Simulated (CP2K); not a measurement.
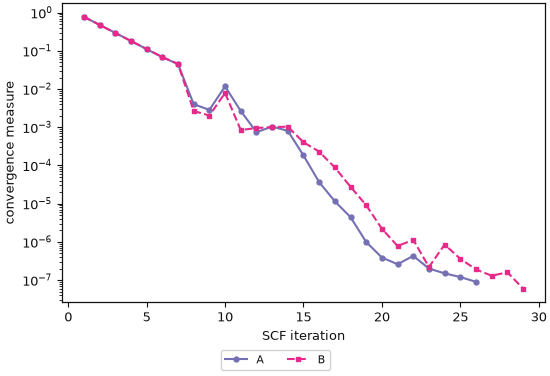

Two SCF runs that differ in one setting.
The run: 1,1-dimethylindan (SMILES CC1(C)CCc2ccccc21), by RHF PM6-FM (CP2K).

A: usual settings
B: level_shift set to 0.1

How did each SCF end?

Answer. Run A converged in 26 iterations. Run B converged in 29 iterations. A level shift pushes the empty orbitals up, which shortens each step: safer, but slower. Both end at the same energy within 1 meV.

Of two timed runs behind this (inputs of 25 atoms), the shorter took 0.26 s of wall time and the longer 0.28 s, on one thread of Arm Neoverse V2. The hosts were shared with other jobs, which can slow a run.
